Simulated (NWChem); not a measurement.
## Energy and gradient calculation, with input and output: ZrH₄

The run: energy and gradient calculation of ZrH₄. Method and program: HF/STO-3G, RHF (NWChem 7.3.0).

The geometry comes from this level: GFN2-xTB.

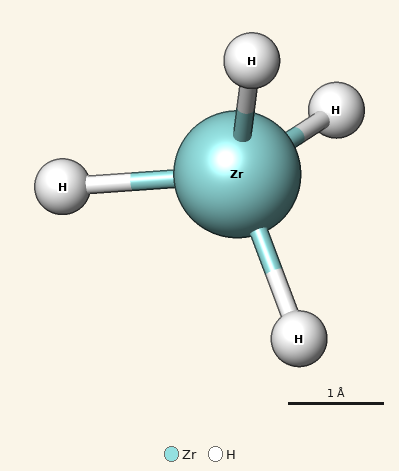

Figure 1. The structure (ball-and-stick view, seen at a tilt). Sticks mark near contacts.

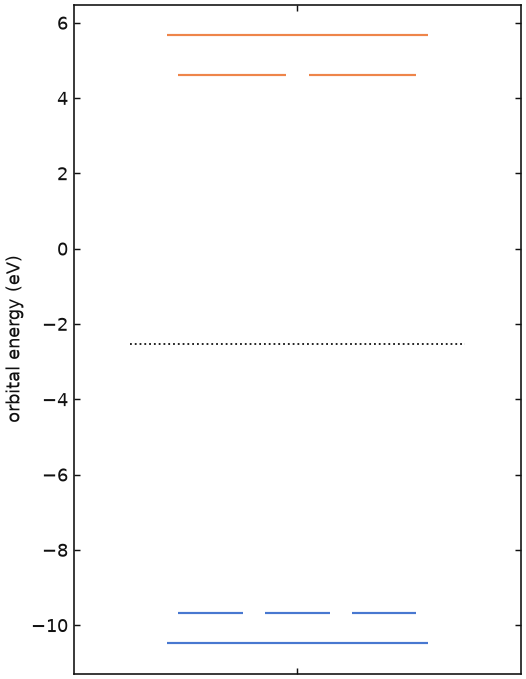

Figure 2. Orbital energies near the frontier; the dotted line parts filled from empty levels, and levels within 0.02 eV of each other stand side by side. Highest filled −9.68 eV, lowest empty 4.62 eV, 14.30 eV apart.

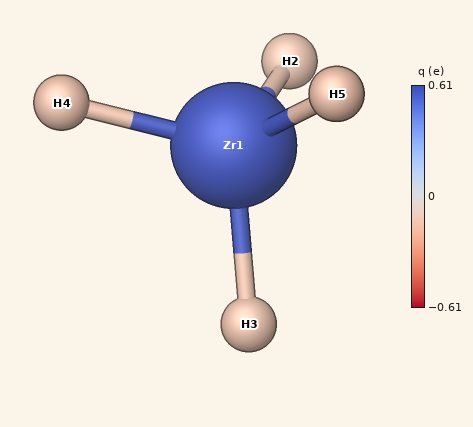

Figure 3. Mulliken charges, as the colour of each atom (ball-and-stick view, seen at a tilt; atoms are numbered from 1 in the order of the input). By element: Zr +0.58 and H −0.14 e.

These pictures come from the run below.

Input:
```python
from ase import Atoms
from ase.calculators.nwchem import NWChem

atoms = Atoms(['Zr', 'H', 'H', 'H', 'H'], positions=[
    [0.000680, 0.003910, 0.000810],
    [0.010660, -0.019090, 1.918700],
    [1.804530, 0.009360, -0.650970],
    [-0.916040, 1.568130, -0.622590],
    [-0.899830, -1.562310, -0.645950],
])

calc = NWChem(
    label='run',
    theory='scf',
    memory='2200 mb',
    basis='STO-3G',
    basispar='spherical bse',
    scf={'nopen': '0', 'rhf': None, 'thresh': '1e-08', 'maxiter': '80'},
)
atoms.calc = calc

forces = atoms.get_forces()
e = atoms.get_potential_energy()
print(f"E = {e:.6f} eV")
print("forces (eV/A):")
for s, f in zip(atoms.symbols, forces):
    print(f"{s:2s} {f[0]:10.5f} {f[1]:10.5f} {f[2]:10.5f}")
print("dipole (e A):", atoms.get_dipole_moment().round(4))
```

File run.nwi:
```
title "run"

permanent_dir run

scratch_dir run

start run

geometry units angstrom nocenter noautosym noautoz
  Zr 6.8000000000000005e-04 3.9100000000000003e-03 8.0999999999999996e-04
  H  1.0659999999999999e-02 -1.9089999999999999e-02 1.9187000000000001e+00
  H  1.8045300000000000e+00 9.3600000000000003e-03 -6.5097000000000005e-01
  H  -9.1603999999999997e-01 1.5681300000000000e+00 -6.2258999999999998e-01
  H  -8.9983000000000002e-01 -1.5623100000000001e+00 -6.4595000000000002e-01
end

memory 2200 mb

basis spherical bse noprint
   * library STO-3G
end

scf
  nopen 0
  rhf
  thresh 1e-08
  maxiter 80
end

task scf gradient
```

Launch command:
```bash
export ASE_NWCHEM_COMMAND="nwchem PREFIX.nwi > PREFIX.nwo"
python run.py
```

What the program printed:
```
E = -95388.155894 eV
forces (eV/A):
Zr   -0.00900   -0.06392   -0.00987
H    -0.00648    0.02864   -1.60087
H    -1.50456    0.00489    0.54646
H     0.76393   -1.29152    0.52039
H     0.75611    1.32191    0.54389
dipole (e A): [0.0012 0.0071 0.0015]
```

Summary:

```tsv
quantity	value
outcome	converged
total energy	−3505.450101 hartree
basis functions	31
largest force	1.617 eV/Å
HOMO	−9.68 eV
LUMO	4.62 eV
dipole moment	0.04 D
hardware	1 thread of AMD EPYC (Zen 4), 16 GiB of memory available, shared host
wall time	2.9 s
peak memory	0.1 GiB
```
